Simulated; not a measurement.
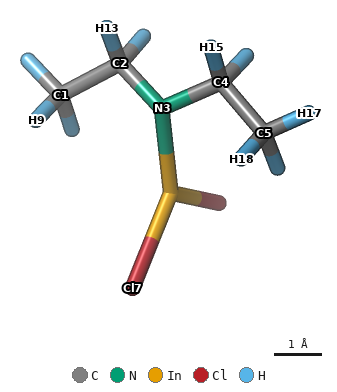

C₄H₁₀Cl₂InN, before the relaxation. The picture is a stick view, seen at a tilt.

The start comes from PBE-D4/def2-SVP.

Level of theory: RKS PBE0-D4/def2-TZVP.

Input file:
```yaml
crystal:
  periodic: [false, false, false]
  atoms:
    - {symbol: C, position_ang: [2.406662, 0.103853, -0.555774]}
    - {symbol: C, position_ang: [1.364666, -0.674130, 0.238613]}
    - {symbol: N, position_ang: [0.118334, 0.065721, 0.358307]}
    - {symbol: C, position_ang: [-0.952168, -0.659488, 1.024229]}
    - {symbol: C, position_ang: [-2.253033, 0.133738, 1.024984]}
    - {symbol: In, position_ang: [-0.481609, 0.990207, -1.430646]}
    - {symbol: Cl, position_ang: [-0.538146, 3.341580, -1.633063]}
    - {symbol: Cl, position_ang: [-1.151467, -0.157804, -3.405330]}
    - {symbol: H, position_ang: [2.591759, 1.100196, -0.107200]}
    - {symbol: H, position_ang: [3.369525, -0.440800, -0.617152]}
    - {symbol: H, position_ang: [2.077728, 0.255295, -1.614671]}
    - {symbol: H, position_ang: [1.230325, -1.694131, -0.209857]}
    - {symbol: H, position_ang: [1.755686, -0.852539, 1.270541]}
    - {symbol: H, position_ang: [-1.130097, -1.679131, 0.590331]}
    - {symbol: H, position_ang: [-0.636499, -0.838041, 2.081612]}
    - {symbol: H, position_ang: [-2.633334, 0.287271, -0.016626]}
    - {symbol: H, position_ang: [-3.060712, -0.400481, 1.562719]}
    - {symbol: H, position_ang: [-2.115222, 1.129984, 1.490883]}
basis:
  gaussian: {orbitals: def2-TZVP}
hamiltonian: {xc: pbe0, dispersion: d4}
relax: {f_tol: 0.005, max_steps: 150}
```

Launched with:
```bash
dft run in.yaml --threads 4 --pin off --events-out ev --progress --plain --max-ram 66560MiB --backend cuda --devices 0, --max-vram 37GiB
```

Where does the relaxation end?

Answer. The energy falls by 11.2 kJ/mol in 8 accepted moves (9 points after the start). The largest force component goes from 0.62 to 0.0023 eV/Å. The line search rejected the trial step at point 7 of the run, counted from 0. The largest move after the best rigid fit is that of Cl8, 0.14 Å. By element the largest moves are Cl 0.14 Å, H 0.13 Å, In 0.08 Å, C 0.05 Å, N 0.02 Å. Some distances before and after: C1–In6 3.145 → 3.085 Å, N3–In6 2.101 → 2.041 Å, In6–Cl7 2.361 → 2.312 Å, In6–Cl8 2.380 → 2.332 Å. The run took about 30 s of wall time on a shared GPU.

The structure at the end:

```xyz
18

C     2.3717    0.0777   -0.5878
C     1.3578   -0.6684    0.2514
N     0.1125    0.0592    0.3395
C    -0.9379   -0.6524    1.0310
C    -2.2444    0.1086    0.9775
In   -0.4590    1.0269   -1.3639
Cl   -0.5064    3.3332   -1.5175
Cl   -1.1197   -0.0461   -3.3260
H     2.5241    1.0913   -0.2086
H     3.3369   -0.4313   -0.6007
H     2.0526    0.1375   -1.6411
H     1.2200   -1.6856   -0.1537
H     1.7580   -0.7949    1.2684
H    -1.0868   -1.6700    0.6311
H    -0.6385   -0.7766    2.0824
H    -2.6313    0.1671   -0.0529
H    -3.0241   -0.3881    1.5574
H    -2.1231    1.1232    1.3653
```

The end point in the same view:

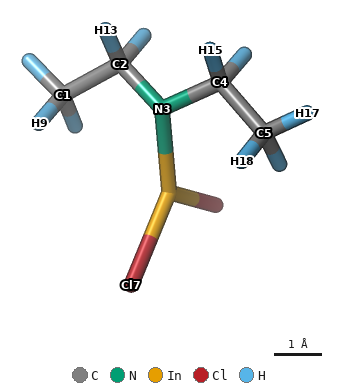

Hardware used: one NVIDIA H100 GPU, with 4 threads of AMD EPYC 7R13. The host and GPU were shared, and the program was a development build.
